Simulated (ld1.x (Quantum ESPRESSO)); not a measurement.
# Pseudopotential generation for In

Indium (In, Z = 49), core [Kr], reference valence 4d10 5s2 5p0 (an ion of charge +1), valence charge 13. Level asked for: PAW potential, PBE, scalar-relativistic, made with ld1.x (Quantum ESPRESSO) 7.5.

## Input file
```
 &input
   title='In', zed=49., rel=1, dft='PBE', iswitch=3,
   config='[Kr] 4d10 5s2 5p0',
   nld=3, rlderiv=2.50, eminld=-4.0, emaxld=5.0, deld=0.02
 /
 &inputp
   pseudotype=3, lpaw=.true., tm=.true., lloc=-1, rcloc=1.65,
   nlcc=.true., new_core_ps=.true., rcore=1.55,
   which_augfun='PSQ', rmatch_augfun_nc=.true.,
   file_pseudopw='In.UPF', file_wfcaegen='ae.wfc', file_wfcncgen='nc.wfc', file_beta='beta', file_chi='chi', file_wfcusgen='us.wfc'
 /
6
5S  1  0   2.00   0.00  1.90  2.30  0.0
5S  1  0   0.00  -0.70  1.90  2.30  0.0
5P  2  1   0.00   0.00  1.75  2.30  0.0
5P  2  1   0.00   0.15  1.75  2.30  0.0
4D  3  2  10.00   0.00  1.30  1.60  0.0
4D  3  2   0.00  -0.50  1.30  1.60  0.0
 &test
   configts(1)='4d10 5s2 5p0'
 /
```

Command:
```bash
ld1.x < In.in > In.out
```

## Log
```
     Program LD1 v.7.5
     --------------------------- All-electron run ----------------------------

     In
     scalar relativistic calculation

     atomic number is 49.00
     dft =PBE   lsd =0 sic =0 latt =0  beta=0.20 tr2=1.0E-14
     Exchange-correlation= PBE
                           (   1   4   3   4   0   0   0)
     mesh =1241 r(mesh) = 100.30140 a.u. xmin = -7.00 dx = 0.01250
     1 Ry =  13.60569312 eV, c = 137.03599908

     n l     nl                  e(Ry)          e(Ha)          e(eV)
     1 0     1S 1( 2.00)     -2040.4618     -1020.2309    -27761.8971
     2 0     2S 1( 2.00)      -305.9826      -152.9913     -4163.1056
     2 1     2P 1( 6.00)      -274.6867      -137.3433     -3737.3027
     3 0     3S 1( 2.00)       -58.5072       -29.2536      -796.0309
     3 1     3P 1( 6.00)       -48.2591       -24.1295      -656.5983
     4 0     4S 1( 2.00)        -9.3434        -4.6717      -127.1231
     4 1     4P 1( 6.00)        -6.2914        -3.1457       -85.5983
     3 2     3D 1(10.00)       -32.3522       -16.1761      -440.1735
     4 2     4D 1(10.00)        -1.9163        -0.9582       -26.0728
     5 0     5S 1( 2.00)        -1.0969        -0.5485       -14.9247
     5 1     5P 1( 0.00)        -0.6197        -0.3098        -8.4313

     final scf error:  8.9E-15 reached in  26 iterations

     Etot =  -11762.883901 Ry,   -5881.441951 Ha, -160042.188603 eV

     Ekin =   12260.741997 Ry,    6130.370998 Ha,  166815.893070 eV
     Encl =  -28416.073861 Ry,  -14208.036930 Ha, -386620.380710 eV
     Eh   =    4711.107852 Ry,    2355.553926 Ha,   64097.887702 eV
     Exc  =    -318.659889 Ry,    -159.329945 Ha,   -4335.588665 eV

     normalization and overlap integrals

     s(1S/1S) =  1.000000  <r> =   0.0297  <r2> =    0.0012  r(max) =   0.0192
     s(2S/2S) =  1.000000  <r> =   0.1285  <r2> =    0.0195  r(max) =   0.1090
     s(2P/2P) =  1.000000  <r> =   0.1122  <r2> =    0.0154  r(max) =   0.0870
     s(3S/3S) =  1.000000  <r> =   0.3486  <r2> =    0.1390  r(max) =   0.3153
     s(3P/3P) =  1.000000  <r> =   0.3471  <r2> =    0.1399  r(max) =   0.3075
     s(4S/4S) =  1.000000  <r> =   0.8481  <r2> =    0.8144  r(max) =   0.7658
     s(4P/4P) =  1.000000  <r> =   0.9219  <r2> =    0.9726  r(max) =   0.8152
     s(3D/3D) =  1.000000  <r> =   0.3243  <r2> =    0.1250  r(max) =   0.2581
     s(4D/4D) =  1.000000  <r> =   1.1783  <r2> =    1.6645  r(max) =   0.9354
     s(5S/5S) =  1.000000  <r> =   2.4822  <r2> =    7.0059  r(max) =   2.1079
     s(5P/5P) =  1.000000  <r> =   3.1915  <r2> =   11.6886  r(max) =   2.6397

     ------------------------ End of All-electron run ------------------------

     --------------------- Generating PAW atomic setup --------------------

      Generating local potential from pseudized AE potential:
      Matching radius rcloc =   1.6500

      Local pseudo, rcloc= 1.662 Estimated cut-off energy=     8.83 Ry

      Computing core charge for nlcc:

       r > 1.56 : true rho core
      Core charge pseudized with two Bessel functions
      Integrated core pseudo-charge :   7.34
      Wfc-us  5S rcutus= 2.301  Estimated cut-off energy=     8.67 Ry
      Wfc-us  5S rcutus= 2.301  Estimated cut-off energy=     9.35 Ry
      Wfc-us  5P rcutus= 2.301  Estimated cut-off energy=    13.72 Ry
      Wfc-us  5P rcutus= 2.301  Estimated cut-off energy=    14.80 Ry
      Wfc-us  4D rcutus= 1.581  Estimated cut-off energy=    47.07 Ry
      Wfc-us  4D rcutus= 1.581  Estimated cut-off energy=    61.72 Ry

     Required augmentation: PSQ   radius:    2.300000

     Q pseudized with Bessel functions
     Expected ecutrho=     249.6298 due to l1=  2   l2=  2

 %%%%%%%%%%%%%%%%%%%%%%%%%%%%%%%%%%%%%%%%%%%%%%%%%%%%%%%%%%%%%%%%%%%%%%%%%%%%%%
     Error in routine new_paw_hamiltonian (1):
     negative rho
 %%%%%%%%%%%%%%%%%%%%%%%%%%%%%%%%%%%%%%%%%%%%%%%%%%%%%%%%%%%%%%%%%%%%%%%%%%%%%%

     stopping ...
```

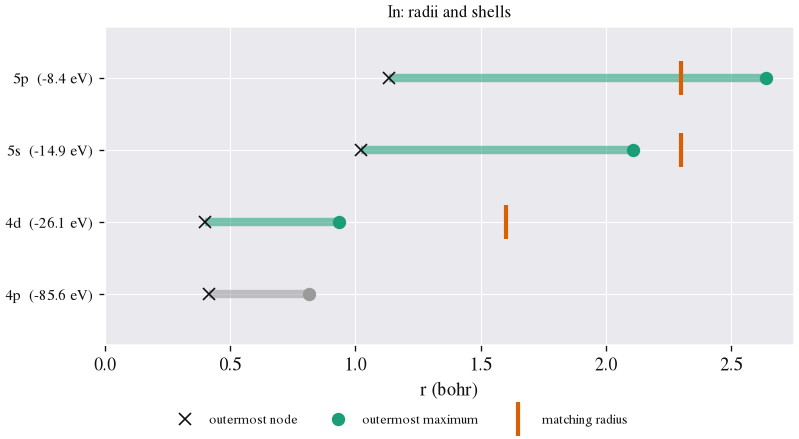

Outer shells of the all-electron reference atom: each bar runs from the outermost node (or the nucleus) to the outermost maximum of u(r); the tick is the radius chosen for the pseudo-wave. Shells without a tick have no pseudo-wave of their own. Levels, nodes and maxima are from ld1.x, scalar-relativistic.

- Radii against the shells: 4d: 1.60 bohr, outside the maximum; 5s: 2.30 bohr, outside the maximum; 5p: 2.30 bohr, between node and maximum.

## What the run reported

| quantity | value |
| --- | --- |
| outcome | ended with an error |
| hardware | 1 CPU thread, shared host |
| wall time | 0.65 s |

## Diagnosis

The generator stopped with the message “new_paw_hamiltonian: negative rho”. In words: the spherical valence density built from the smooth waves and the augmentation charge turned negative at some radius.
